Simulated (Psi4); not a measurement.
# C3H5Cl (allyl chloride) at B3LYP/6-31G(d) (spherical functions)

Aim: the energy change on altering one bond length of C3H5Cl (allyl chloride) at B3LYP/6-31G* (spherical functions), from 2 runs. 

Program for the calculation: Psi4 1.11.

**1. Starting point**

C3H5Cl has 9 atoms, charge 0, and is taken as a singlet. As SMILES, `C=CCCl`. The coordinates come from a PBE0-D4/def2-TZVP relaxation.

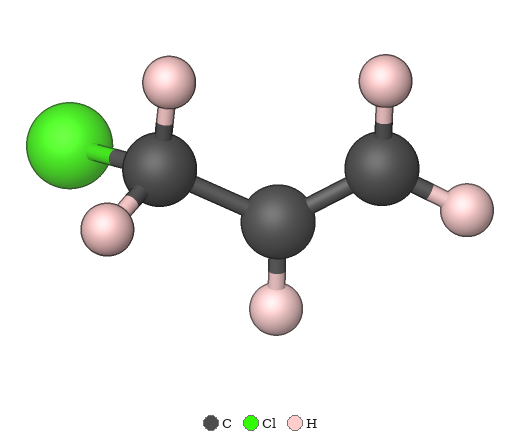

Viewed from a chosen angle; carbon dark grey, chlorine green, hydrogen pink.

**2. Energy and gradient at B3LYP/6-31G(d) (spherical functions)**

calc.inp reads:

```
memory 1600 mb

molecule mol {
  0 1
  C
  C 1 1.324778
  C 2 1.482932 1 123.41001
  Cl 3 1.794919 2 110.99622 1 119.62299
  H 1 1.083395 2 121.49536 3 178.76563
  H 1 1.085459 5 117.0714 2 179.93069
  H 2 1.086534 1 120.45211 5 -0.88651
  H 3 1.089021 2 111.74377 7 179.86947
  H 3 1.090472 8 109.33257 2 124.3481
  units angstrom
  symmetry c1
}

set globals {
  basis                6-31G*
  puream               true
  e_convergence        1e-09
  d_convergence        1e-08
  scf_type             pk
  dft_radial_points    99
  dft_spherical_points 590
}

e_tot, wfn = gradient('b3lyp', return_wfn=True)
oeprop(wfn, 'MAYER_INDICES', 'DIPOLE', 'LOWDIN_CHARGES', title='B3LYP')
```

Started as:

```
psi4 calc.inp calc.out -n 1
```

calc.out:

```text
Psi4 1.11 release

gradient() will perform analytic gradient computation.

   => Loading Basis Set <=

    Name: 6-31G*
    Role: ORBITAL
    Keyword: BASIS

         ---------------------------------------------------------
                                   SCF
                              RKS Reference
                        1 Threads,   1525 MiB Core
         ---------------------------------------------------------

  ==> Geometry <==

    Molecular point group: c1
    Full point group: C1

    Geometry (in Angstrom), charge = 0, multiplicity = 1:

[... 91 lines left out ...]
    Weights Tolerance      =       1.00E-15
[... 52 lines left out ...]
   @RKS iter   3:  -577.49211778733775   -2.56071e-01   1.00588e-03 ADIIS/DIIS
[... 4 lines left out ...]
   @RKS iter   8:  -577.49492954689401   -1.22372e-07   1.73003e-06 DIIS
[... 31 lines left out ...]
    Final Occupation by Irrep:
[... 12 lines left out ...]
    DFT Exchange-Correlation Energy =     -37.4497427962645375
[... 18 lines left out ...]
 Dipole Y            :         -1.9381924            2.0384599            0.1002675
[... 123 lines left out ...]
 Dipole Z            :          5.4867486           -5.9999131           -0.5131645
[... 19 lines left out ...]
    1     0.00000000000000     1.97627724129934     0.02036860724923     0.03817076747224     0.93719230514528
    2     1.97627724129934     0.00000000000000     1.01387990029496    -0.00668675608269    -0.00262095331192
    3     0.02036860724923     1.01387990029496     0.00000000000000     0.96766582877034     0.00930308161843
[... 5 lines of this table left out ...]
    9     0.01649102836103    -0.01174296070793     0.91771172719868    -0.00882817353757     0.00123686973789

                 6                   7                   8                   9

    1     0.93587558576087    -0.01034163427653     0.00285053367912     0.01649102836103
    2    -0.00654452521361     0.93013148819195    -0.01158325291187    -0.01174296070793
    3     0.00152286245799    -0.01187175821234     0.92501888937145     0.91771172719868
[... 5 lines of this table left out ...]
    9     0.00012974213755    -0.00003283993359    -0.01156320244646     0.00000000000000

  Atomic Valences:

 #  #
 Irrep: 1
      1:    3.916884434690589
      2:    3.881110181558227
      3:    3.843599138748745
      4:    0.988252512926239
      5:    0.939299725423939
      6:    0.940650557270917
      7:    0.934578762325661
      8:    0.913685749696677
      9:    0.903402190809590

    Psi4 run time: 0:00:14.28
```

Wall time 16 s (1 thread of Intel Xeon Platinum 8488C (Sapphire Rapids), shared host); peak memory 1.1 GiB.

**3. The distorted shape at the same level**

c3h5cl.dat reads:

```
memory 1.6 GB

molecule system {
  C      0.083046     2.537917     0.203297
  C      0.748606     1.394007     0.262757
  C      0.458586     0.331217     1.255457
  Cl    -0.392790    -2.419870    -0.209260
  H      0.334156     3.301767    -0.522803
  H     -0.737434     2.751347     0.881147
  H      1.558816     1.191537    -0.432313
  H     -0.361944     0.608737     1.915517
  H      1.336136     0.085157     1.854197
  symmetry c1
}

set basis 6-31G*
set puream true
set e_convergence 1e-09
set d_convergence 1e-08
set scf_type pk
set dft_radial_points 99
set dft_spherical_points 590

energy_value, wavefunction = gradient('b3lyp', return_wfn=True)
oeprop(wavefunction, 'QUADRUPOLE', 'MULLIKEN_CHARGES', 'DIPOLE', title='B3LYP')
print_variables()
```

Started as:

```
psi4 c3h5cl.dat c3h5cl.out -n 1
```

c3h5cl.out:

```text
Psi4 1.11 release

gradient() will perform analytic gradient computation.

   => Loading Basis Set <=

    Name: 6-31G*
    Role: ORBITAL
    Keyword: BASIS

         ---------------------------------------------------------
                                   SCF
                              RKS Reference
                        1 Threads,   1525 MiB Core
         ---------------------------------------------------------

  ==> Geometry <==

    Molecular point group: c1
    Full point group: C1

    Geometry (in Angstrom), charge = 0, multiplicity = 1:

[... 139 lines left out ...]
                        Total Energy        Delta E     RMS |[F,P]|
[... 5 lines left out ...]
   @RKS iter   4:  -577.38215446505285   -1.60983e-01   7.87839e-04 ADIIS/DIIS
[... 4 lines left out ...]
   @RKS iter   9:  -577.38431502703327   -1.86519e-05   5.49065e-06 DIIS
[... 4 lines left out ...]
   @RKS iter  14:  -577.38431517133461   -1.02318e-12   2.44627e-09 DIIS
[... 39 lines left out ...]
    One-Electron Energy =               -1022.2766515499447451
[... 4 lines left out ...]
    Total Energy =                       -577.3843151713346060
[... 137 lines left out ...]
 Dipole X            :         -1.4890742            2.1628973            0.6738231
[... 40 lines left out ...]
  "SCF TOTAL ENERGY"            =>    -577.384315171335
[... 5 lines left out ...]
  Array Variable Map:
  ----------------------------------------------------------------------------
  "B3LYP DIPOLE"                =>       0.673823100382 ... 0.826967021993 1 by 3
  "B3LYP QUADRUPOLE"            =>     -23.034555597381 ... -21.913194042020 1 by 6
  "CURRENT DIPOLE"              =>       0.673823100382 ... 0.826967021993 1 by 3
  "CURRENT GRADIENT"            =>       0.020663276131 ... 0.011113456810 9 by 3
  "DFT TOTAL GRADIENT"          =>       0.020663276131 ... 0.011113456810 9 by 3
  "SCF DIPOLE"                  =>       0.673823100382 ... 0.826967021993 1 by 3
  "SCF TOTAL ENERGIES"          =>    -576.583295570491 ... -577.384315171335 1 by 15
  "SCF TOTAL GRADIENT"          =>       0.020663276131 ... 0.011113456810 9 by 3

    Psi4 run time: 0:00:15.19
```

It took 17 s on 1 thread of Intel Xeon Platinum 8488C (Sapphire Rapids), shared host; peak memory 1.1 GiB.

**4. What came out**

At B3LYP/6-31G* (spherical functions):

| quantity | value |
| --- | --- |
| first shape: total energy | -577.49493 Eh |
| first shape: dipole moment | 2.13 D |
| first shape: HOMO energy | -7.43 eV |
| first shape: LUMO energy | -0.24 eV |
| first shape: HOMO–LUMO gap | 7.19 eV |
| first shape: largest force on an atom | 0.724 eV/Å |
| distorted shape: total energy | -577.38432 Eh |
| distorted shape: dipole moment | 7.83 D |
| distorted shape: HOMO energy | -6.71 eV |
| distorted shape: LUMO energy | -4.88 eV |
| distorted shape: HOMO–LUMO gap | 1.83 eV |
| distorted shape: largest force on an atom | 3.252 eV/Å |
| energy change with the C3–Cl4 bond stretched from 1.795 to 3.231 Å | 3.010 eV |

What this shows: One bond (distorted shape) is far stretched, which a spin-restricted single reference describes badly; a broken-symmetry solution may lie lower. With the C3–Cl4 bond stretched from 1.795 to 3.231 Å the energy rises by 3.01 eV (69 kcal/mol). The first shape isn't relaxed at this level, so the change isn't measured from a minimum. A restricted reference can't describe the breaking bond well at this length. The largest force (first shape) is 0.72 eV/Å: the shape isn't a stationary point for this species at this level. Mulliken charges (distorted shape) run from -0.42 on Cl4 to +0.21 on H9; they depend strongly on the basis.
